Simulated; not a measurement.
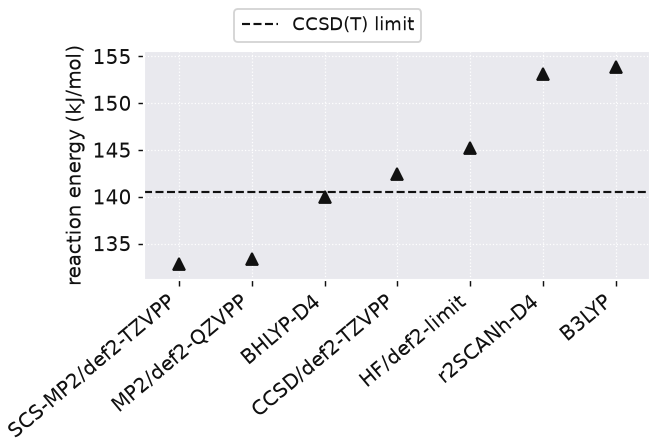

Electronic reaction energy of BH₃Se (B[SeH]) + C₂H₆Te (CC[TeH]) → C₂H₆SeTe (CC([SeH])[TeH]) + BH₃ (B) (SMILES in brackets) at several levels (functionals in def2-TZVPP unless a basis is named), isolated molecules at PBE0-D4 triple-zeta geometries, minima by their frequencies, no zero-point or thermal terms. The line is frozen-core CCSD(T) at the basis limit (MP2 extrapolated from triple and quadruple zeta, plus CCSD(T) less MP2 in a smaller set). No dispersion term is added to B3LYP. The distance of SCS-MP2/def2-TZVPP, MP2/def2-QZVPP and CCSD/def2-TZVPP to the limit includes basis error. Core potentials past Kr.

What do zero-point energy and temperature add?

Answer. Zero-point change −12.4 kJ/mol; at 298.15 K and 1 bar the CCSD(T) limit plus thermal terms gives an enthalpy of reaction of 131.2 and a free energy of 137.7 kJ/mol (harmonic PBE0-D4 modes, ideal gas).

What range do the values span, the line included?

Answer. From 132.8 kJ/mol (SCS-MP2/def2-TZVPP) to 153.9 kJ/mol (B3LYP).

Known limits of this run: no scalar relativity up to krypton; outer-core shells are correlated without core-valence functions, which makes the correlated values less sure; spin-orbit coupling is left out, and with Te it can shift these values.
